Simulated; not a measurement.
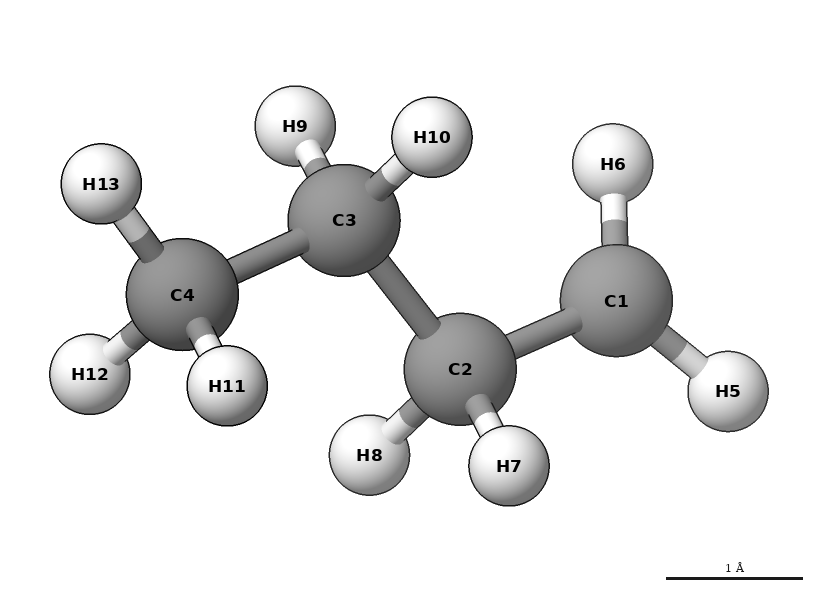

The atoms are numbered. Charge 0, doublet. The geometry was computed by an optimisation with PBE-D4/def2-SVP. No frequency run is at hand to confirm it as a minimum.

Give these bond angles: C1–C2–C3, C1–C2–H7, C1–C2–H8, C2–C1–H5, C2–C1–H6, C2–C3–H9, C3–C2–H8, C3–C4–H11, C3–C4–H12, C3–C4–H13, C4–C3–H9, C4–C3–H10.

```
    angle  degrees
 C1–C2–C3    114.5
 C1–C2–H7    110.1
 C1–C2–H8    110.0
 C2–C1–H5    121.0
 C2–C1–H6    120.7
 C2–C3–H9    108.9
 C3–C2–H8    108.3
C3–C4–H11    111.4
C3–C4–H12    111.3
C3–C4–H13    111.7
 C4–C3–H9    109.8
C4–C3–H10    110.0
```

A run of the calculation behind this (13 atoms in its input) took 11 s on 4 threads of Arm Neoverse V1. The host was shared, so the time is rough. The program was a development build.
